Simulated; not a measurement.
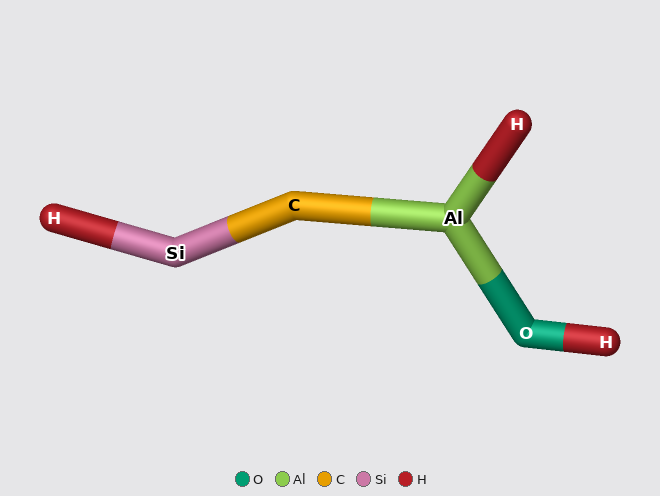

Stick drawing of a structure.

Computed geometry: PBE0-D4/def2-TZVP optimisation. No frequency run is at hand to confirm it as a minimum.

Give the formula.

Answer. CH3AlOSi, 7 atoms: 1 carbon, 3 hydrogen, 1 aluminium, 1 oxygen and 1 silicon.

How many sets of symmetry-equivalent atoms are there?

Answer. 7: 1 O, 1 Al, 1 C, 1 Si, 1 H, 1 H, 1 H.

What is the point group of this geometry?

Answer. Cs.

Count the bonded pairs by element.

Answer. 1 Al–O, 1 C–Al, 1 O–H, 1 Al–H, 1 C–Si, 1 Si–H. Sticks follow a distance rule.

The parts below concern this one geometry. Atoms keep their numbers from picture to picture.

### Electronic properties

No frequency run is at hand to confirm it as a minimum. Level of theory: RKS PBE0-D4/def2-TZVPP.

Computed properties:

- HOMO energy (Kohn–Sham orbital): −6.99 eV
- LUMO energy (Kohn–Sham orbital): −2.93 eV
- HOMO–LUMO gap: 4.06 eV
- dispersion correction: −12.0 kJ/mol

### Charges

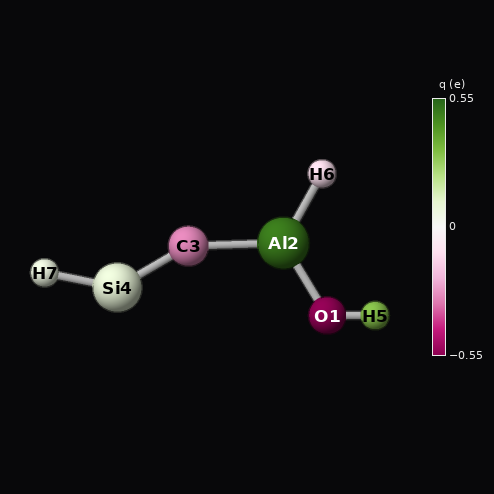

Atoms are coloured by their Mulliken charges. No frequency run is at hand to confirm it as a minimum. Properties computed with RKS PBE0-D4/def2-TZVP.

Which atom carries the highest charge (most positive or least negative)?

Answer. Al2 (0.49 e).

And the lowest?

Answer. O1 (−0.54 e).

List the Mulliken charges.

```tsv
atom	value (e)
O1	−0.54
Al2	0.49
C3	−0.30
Si4	0.08
H5	0.31
H6	−0.10
H7	0.06
```

### Dipole moment

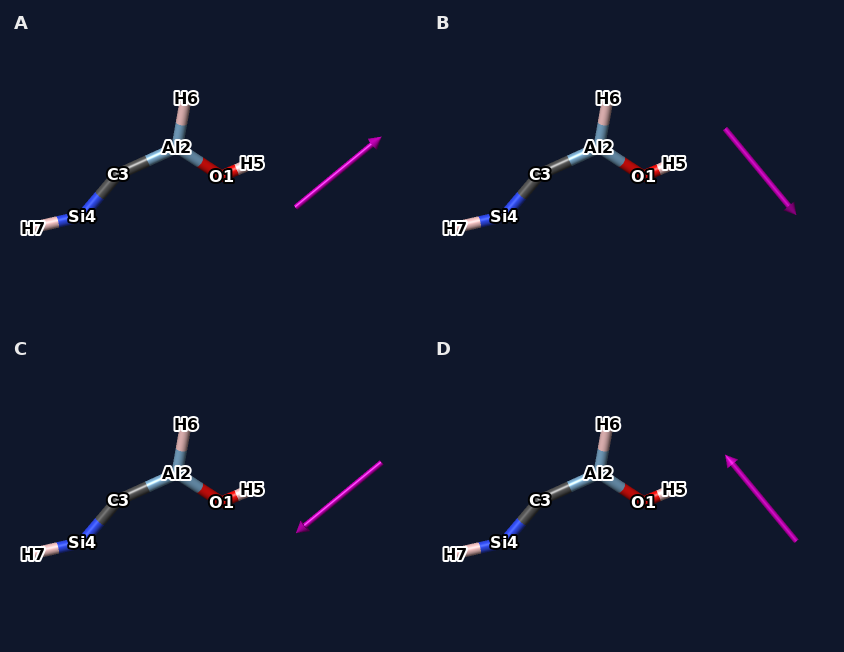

The same molecule four times, each with an arrow. No frequency run is at hand to confirm it as a minimum. Properties computed with RKS PBE0-D4/def2-TZVP.

Which arrow points along the dipole moment, from the negative to the positive end?

Answer. C. The dipole moment is 1.33 D; it points from the side of H5, H6 to the side of H7 (the outermost atoms at the two ends).

Mulliken values depend strongly on the basis set and can even reverse the polarity of a bond.

Wall time of the runs with 7 atoms in the input: PBE0-D4/def2-TZVPP, 2.8 s; PBE0-D4/def2-TZVP, 26 s. They ran on 2 threads of Arm Neoverse V1. Launch command: `dft run in.yaml --threads 2 --pin off --events-out ev --progress --plain --max-ram 4352MiB`. The times give a sense of scale, and aren't a controlled comparison. The hosts were shared, so the times are rough. The program was a development build.
